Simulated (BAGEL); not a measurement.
# C5H8 (1-pentyne) at RI-MP2/cc-pVDZ (density fitting with cc-pvqz-jkfit)

Aim: the energy change on altering one bond length of C5H8 (1-pentyne) at RI-MP2/cc-pVDZ (density fitting with cc-pvqz-jkfit), from 2 runs. 

The calculation is run with BAGEL 1.2.2.

### Step 1. The system as given

C5H8: 13 atoms, total charge 0, spin state singlet. As SMILES, `C#CCCC`. The coordinates come from a PBE0-D4/def2-TZVP relaxation. This is one conformer, not always the lowest.

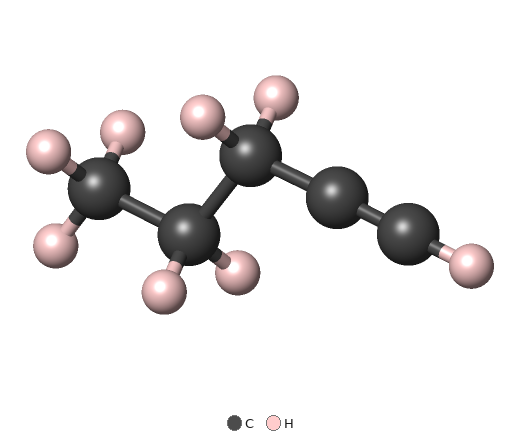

Viewed from a chosen angle; carbon dark grey, hydrogen pink.

### Step 2. The energy at RI-MP2/cc-pVDZ (density fitting with cc-pvqz-jkfit)

input.json reads:

```json
{ "bagel": [

{
  "title": "molecule",
  "basis": "cc-pvdz.json",
  "df_basis": "cc-pvqz-jkfit",
  "angstrom": true,
  "geometry": [
    { "atom": "C", "xyz": [      -1.818650,       2.129080,       1.128970 ] },
    { "atom": "C", "xyz": [      -0.979270,       1.284720,       0.974010 ] },
    { "atom": "C", "xyz": [       0.026640,       0.260190,       0.755460 ] },
    { "atom": "C", "xyz": [       0.031260,      -0.282980,      -0.673740 ] },
    { "atom": "C", "xyz": [       1.090680,      -1.351050,      -0.872650 ] },
    { "atom": "H", "xyz": [      -2.560710,       2.877980,       1.272330 ] },
    { "atom": "H", "xyz": [      -0.140860,      -0.562450,       1.460200 ] },
    { "atom": "H", "xyz": [       1.014260,       0.670720,       0.995280 ] },
    { "atom": "H", "xyz": [       0.194360,       0.547320,      -1.366660 ] },
    { "atom": "H", "xyz": [      -0.960120,      -0.684320,      -0.902290 ] },
    { "atom": "H", "xyz": [       1.083110,      -1.730000,      -1.896620 ] },
    { "atom": "H", "xyz": [       2.091530,      -0.958890,      -0.671170 ] },
    { "atom": "H", "xyz": [       0.927790,      -2.200340,      -0.203140 ] }
  ]
},

{
  "title": "hf"
},

{
  "title": "mp2",
  "ncore": 5
}

]}
```

The basis set cc-pVDZ is read from a file made from the Basis Set Exchange's data (not shown).

Run with:

```
$ BAGEL_NUM_THREADS=1 BAGEL input.json > input.out
```

Standard output:

```text
* using 1 threads per process

  ===============================================================
  ===============================================================

  *** Geometry ***

  { "atom" : "C", "xyz" : [     -3.436750,      4.023378,      2.133444 ] },
  { "atom" : "C", "xyz" : [     -1.850552,      2.427769,      1.840612 ] },
  { "atom" : "C", "xyz" : [      0.050342,      0.491688,      1.427612 ] },
  { "atom" : "C", "xyz" : [      0.059073,     -0.534755,     -1.273184 ] },
  { "atom" : "C", "xyz" : [      2.061086,     -2.553114,     -1.649070 ] },
  { "atom" : "H", "xyz" : [     -4.839041,      5.438594,      2.404355 ] },
  { "atom" : "H", "xyz" : [     -0.266187,     -1.062876,      2.759378 ] },
  { "atom" : "H", "xyz" : [      1.916674,      1.267477,      1.880807 ] },
  { "atom" : "H", "xyz" : [      0.367287,      1.034285,     -2.582613 ] },
  { "atom" : "H", "xyz" : [     -1.814364,     -1.293177,     -1.705081 ] },
  { "atom" : "H", "xyz" : [      2.046781,     -3.269226,     -3.584092 ] },
  { "atom" : "H", "xyz" : [      3.952419,     -1.812039,     -1.268327 ] },
  { "atom" : "H", "xyz" : [      1.753269,     -4.158040,     -0.383879 ] },

  Number of auxiliary basis functions:      938

  Since a DF basis is specified, we compute 2- and 3-index integrals:
    o Being stored without compression. Storage requirement is 0.091 GB

  Number of basis functions:      110
  Number of electrons      :       38

    * METHOD: MOLECULE                             1.24

  *** RHF ***

  === Nuclear Repulsion ===
   154.4508621891

      * DIIS with orbital gradients will be used.

  === RHF iteration (cc-pvdz.json) ===
      0       -193.77831843          0.01243310           0.27
      1       -193.93040788          0.00467302           0.27
      2       -193.94736753          0.00140218           0.24
      3       -193.94914513          0.00023063           0.27
      4       -193.94919362          0.00004796           0.27
      5       -193.94919746          0.00001364           0.27
      6       -193.94919781          0.00000681           0.21
      7       -193.94919791          0.00000401           0.26
      8       -193.94919797          0.00000197           0.27
      9       -193.94919798          0.00000078           0.27
     10       -193.94919798          0.00000018           0.22
     11       -193.94919798          0.00000008           0.27
     12       -193.94919798          0.00000002           0.27
     13       -193.94919798          0.00000001           0.27
     14       -193.94919798          0.00000001           0.20
    * SCF iteration converged.

    * Permanent dipole moment:
           (   -0.181879,     0.213083,     0.113178) a.u.

    * METHOD: HF                                   4.28

  *** RHF ***

  === Nuclear Repulsion ===
   154.4508621891

      * DIIS with orbital gradients will be used.

  === RHF iteration (cc-pvdz.json) ===
      0       -193.94919798          0.00000000           0.26
    * SCF iteration converged.

    * Permanent dipole moment:
           (   -0.181879,     0.213084,     0.113178) a.u.

  === DF-MP2 calculation ===

    * freezing 5 orbitals
    * 3-index integral transformation done
    * assembly done

      MP2 correlation energy:   -0.6815782205      0.25

      MP2 total energy:       -194.6307762001

    * METHOD: MP2                                  0.81

  ===============================================================
```

Wall time 6.6 s (1 thread of Arm Neoverse V2, shared host); peak memory 0.26 GiB.

### Step 3. The distorted shape at the same level

calc.json reads:

```json
{ "bagel": [

{
  "title": "molecule",
  "basis": "cc-pvdz.json",
  "df_basis": "cc-pvqz-jkfit",
  "angstrom": "true",
  "geometry": [
    { "atom": "C", "xyz": [      -3.019630,       1.658504,       0.887202 ] },
    { "atom": "C", "xyz": [      -2.180250,       0.814144,       0.732242 ] },
    { "atom": "C", "xyz": [      -1.174340,      -0.210386,       0.513692 ] },
    { "atom": "C", "xyz": [      -1.169720,      -0.753556,      -0.915508 ] },
    { "atom": "C", "xyz": [      -0.110300,      -1.821626,      -1.114418 ] },
    { "atom": "H", "xyz": [      -3.761690,       2.407404,       1.030562 ] },
    { "atom": "H", "xyz": [      -1.341840,      -1.033026,       1.218432 ] },
    { "atom": "H", "xyz": [      -0.186720,       0.200144,       0.753512 ] },
    { "atom": "H", "xyz": [      -1.006620,       0.076744,      -1.608428 ] },
    { "atom": "H", "xyz": [      -2.161100,      -1.154896,      -1.144058 ] },
    { "atom": "H", "xyz": [      -0.117870,      -2.200576,      -2.138388 ] },
    { "atom": "H", "xyz": [       2.091530,      -0.958890,      -0.671170 ] },
    { "atom": "H", "xyz": [      -0.273190,      -2.670916,      -0.444908 ] }
  ]
},

{ "title": "hf" },

{ "title": "mp2", "ncore": 5 }

]}
```

The basis set cc-pVDZ is read from a file made from the Basis Set Exchange's data (not shown).

Run with:

```
$ BAGEL_NUM_THREADS=1 BAGEL calc.json > calc.out
```

Standard output:

```text
* using 1 threads per process

  ===============================================================
  ===============================================================

  *** Geometry ***

  { "atom" : "C", "xyz" : [     -5.706274,      3.134118,      1.676569 ] },
  { "atom" : "C", "xyz" : [     -4.120075,      1.538509,      1.383737 ] },
  { "atom" : "C", "xyz" : [     -2.219181,     -0.397572,      0.970737 ] },
  { "atom" : "C", "xyz" : [     -2.210450,     -1.424014,     -1.730059 ] },
  { "atom" : "C", "xyz" : [     -0.208437,     -3.442374,     -2.105945 ] },
  { "atom" : "H", "xyz" : [     -7.108564,      4.549334,      1.947480 ] },
  { "atom" : "H", "xyz" : [     -2.535710,     -1.952136,      2.302503 ] },
  { "atom" : "H", "xyz" : [     -0.352850,      0.378217,      1.423931 ] },
  { "atom" : "H", "xyz" : [     -1.902236,      0.145025,     -3.039488 ] },
  { "atom" : "H", "xyz" : [     -4.083887,     -2.182437,     -2.161956 ] },
  { "atom" : "H", "xyz" : [     -0.222742,     -4.158486,     -4.040968 ] },
  { "atom" : "H", "xyz" : [      3.952419,     -1.812039,     -1.268327 ] },
  { "atom" : "H", "xyz" : [     -0.516254,     -5.047300,     -0.840754 ] },

  Number of auxiliary basis functions:      938

  Since a DF basis is specified, we compute 2- and 3-index integrals:
    o Being stored without compression. Storage requirement is 0.091 GB

  Number of basis functions:      110
  Number of electrons      :       38

    * METHOD: MOLECULE                             1.23

  *** RHF ***

  === Nuclear Repulsion ===
   151.5433021718

      * DIIS with orbital gradients will be used.

  === RHF iteration (cc-pvdz.json) ===
      0       -193.53310168          0.01301308           0.22
      1       -193.69491630          0.00772938           0.26
      2       -193.74335816          0.00193336           0.26
      3       -193.74808901          0.00053788           0.24
      4       -193.74845001          0.00012695           0.24
      5       -193.74848955          0.00006506           0.27
      6       -193.74849412          0.00003328           0.26
      7       -193.74849573          0.00000581           0.21
      8       -193.74849577          0.00000210           0.25
      9       -193.74849578          0.00000094           0.27
     10       -193.74849578          0.00000046           0.27
     11       -193.74849578          0.00000024           0.21
     12       -193.74849578          0.00000013           0.26
     13       -193.74849578          0.00000008           0.27
     14       -193.74849578          0.00000003           0.26
     15       -193.74849578          0.00000001           0.22
     16       -193.74849578          0.00000001           0.27
    * SCF iteration converged.

    * Permanent dipole moment:
           (    0.935694,     0.455512,     0.257912) a.u.

    * METHOD: HF                                   4.75

  *** RHF ***

  === Nuclear Repulsion ===
   151.5433021718

      * DIIS with orbital gradients will be used.

  === RHF iteration (cc-pvdz.json) ===
      0       -193.74849578          0.00000000           0.24
    * SCF iteration converged.

    * Permanent dipole moment:
           (    0.935694,     0.455513,     0.257913) a.u.

  === DF-MP2 calculation ===

    * freezing 5 orbitals
    * 3-index integral transformation done
    * assembly done

      MP2 correlation energy:   -0.7004717932      0.22

      MP2 total energy:       -194.4489675781

    * METHOD: MP2                                  0.76

  ===============================================================
```

Run time: 7.2 s. Hardware: 1 thread of Arm Neoverse V2, shared host; peak memory 0.26 GiB.

### Step 4. Results

At RI-MP2/cc-pVDZ (density fitting with cc-pvqz-jkfit), 5 core orbitals frozen:

| quantity | value |
| --- | --- |
| first shape: total energy | -194.63078 Eh |
| first shape: correlation energy (5 core orbitals frozen) | -681.6 mEh |
| distorted shape: total energy | -194.44897 Eh |
| distorted shape: correlation energy (5 core orbitals frozen) | -700.5 mEh |
| energy change with the C5–H12 bond stretched from 1.094 to 2.406 Å | 4.947 eV |

In words: One bond (distorted shape) is far stretched, which a spin-restricted single reference describes badly; perturbation theory on it can break down and give far too much correlation. With the C5–H12 bond stretched from 1.094 to 2.406 Å the energy rises by 4.95 eV (114 kcal/mol). The first shape isn't relaxed at this level, so the change isn't measured from a minimum. A restricted reference can't describe the breaking bond well at this length.
